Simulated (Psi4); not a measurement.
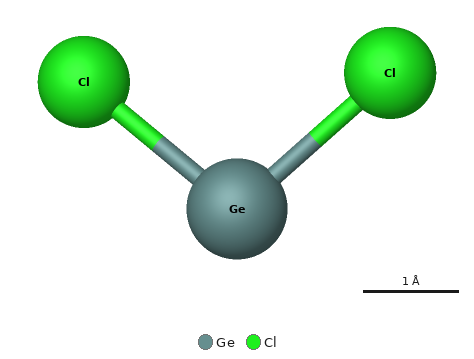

The structure as given in the input (ball-and-stick view, seen at an oblique angle). Sticks mark near contacts.

# Single-point calculation of GeCl₂

The run: single-point calculation of GeCl₂. Method and program: B3LYP/def2-TZVP, RKS (Psi4 1.11).

The geometry comes from this level: GFN2-xTB.

## Input (cl2ge.inp)
```
memory 1.6 GB

molecule molecule1 {
  0 1
  Ge     0.004890    -0.007110    -0.931180
  Cl     1.647840    -0.018820     0.474730
  Cl    -1.652730     0.025930     0.456450
  symmetry c1
}

set {
  basis def2-TZVP
  puream true
  scf_type cd
  dft_radial_points 99
  dft_spherical_points 590
  cholesky_tolerance 1e-05
}

e_tot = energy('b3lyp')
```

Run on 1 thread of AMD EPYC (Zen 3), 16 GiB of memory available, shared host.

Launch command:
```bash
psi4 -i cl2ge.inp -o cl2ge.out -n 1
```

## Output
```
Psi4 1.11 release

   => Loading Basis Set <=

    Name: DEF2-TZVP
    Role: ORBITAL
    Keyword: BASIS

         ---------------------------------------------------------
                                   SCF
                              RKS Reference
                        1 Threads,   1525 MiB Core
         ---------------------------------------------------------

  ==> Geometry <==

    Molecular point group: c1
    Full point group: Cs

    Geometry (in Angstrom), charge = 0, multiplicity = 1:

       Center              X                  Y                   Z               Mass
    ------------   -----------------  -----------------  -----------------  -----------------
         GE          -0.003636124827    -0.679066044553    -0.000000000000    73.921177761000
         CL          -1.646593445487     0.726884166937     0.000000000000    34.968852682000
         CL           1.654279903838     0.708603644097     0.000000000000    34.968852682000

  Running in c1 symmetry.

  Rotational constants: A =      0.24042  B =      0.08849  C =      0.06468 [cm^-1]
  Rotational constants: A =   7207.53165  B =   2652.74046  C =   1939.06523 [MHz]
  Nuclear repulsion =  312.606017933749115

  Charge       = 0
  Multiplicity = 1
  Electrons    = 66
  Nalpha       = 33
  Nbeta        = 33

  ==> Algorithm <==

  SCF Algorithm Type is CD.
  DIIS enabled.
  MOM disabled.
  Fractional occupation disabled.
  Guess Type is SAD.
  Energy threshold   = 1.00e-06
  Density threshold  = 1.00e-06
  Integral threshold = 1.00e-12

  ==> Primary Basis <==

  Basis Set: DEF2-TZVP
    Blend: DEF2-TZVP
    Number of shells: 42
    Number of basis functions: 122
    Number of Cartesian functions: 139
    Spherical Harmonics?: true
    Max angular momentum: 3

  ==> DFT Potential <==

   => LibXC <=

    Version 7.1.2

   => Composite Functional: B3LYP <=

    B3LYP Hyb-GGA Exchange-Correlation Functional

    Deriv               =              1
    GGA                 =           TRUE
    Meta                =          FALSE

    Exchange Hybrid     =           TRUE
    MP2 Hybrid          =          FALSE

   => Exchange Functionals <=

    0.0800   Slater exchange
    0.7200         Becke 88

   => Exact (HF) Exchange <=

    0.2000               HF

   => Correlation Functionals <=

    0.1900   Vosko, Wilk & Nusair (VWN5_RPA)
    0.8100   Lee, Yang & Parr

   => LibXC Density Thresholds  <==

    XC_HYB_GGA_XC_B3LYP:  1.00E-15

   => Molecular Quadrature <=

    Radial Scheme          =       TREUTLER
    Pruning Scheme         =           NONE
    Nuclear Scheme         =       TREUTLER

    Blocking Scheme        =         OCTREE
    BS radius alpha        =              1
    Pruning alpha          =              1
    Radial Points          =             99
    Spherical Points       =            590
    Total Points           =         160894
    Total Blocks           =           1258
    Max Points             =            256
    Max Functions          =            112
    Weights Tolerance      =       1.00E-15

  ==> Integral Setup <==

RuntimeError:
Fatal Error: Not enough memory for CD.

Printing out the relevant lines from the Psithon --> Python processed input file:
    core.set_global_option("PUREAM", "true")
    core.set_global_option("SCF_TYPE", "cd")
    core.set_global_option("DFT_RADIAL_POINTS", 99)
    core.set_global_option("DFT_SPHERICAL_POINTS", 590)
    core.set_global_option("CHOLESKY_TOLERANCE", 1e-05)
--> e_tot = energy('b3lyp')

!----------------------------------------------------------------------------------!
!                                                                                  !
! Fatal Error: Not enough memory for CD.                                           !
!                                                                                  !
!----------------------------------------------------------------------------------!

    Psi4 run time: 0:00:16.92
```

## Outcome

- outcome: refused by the program

## What went wrong

The program refused the input: “Fatal Error: Not enough memory for CD.”

Timing: the Psi4 run behind this (3 atoms in its input) lasted 19 s of wall time on one thread of AMD EPYC 7R43 (Zen 3). The machine was shared with other jobs, which can slow a run.
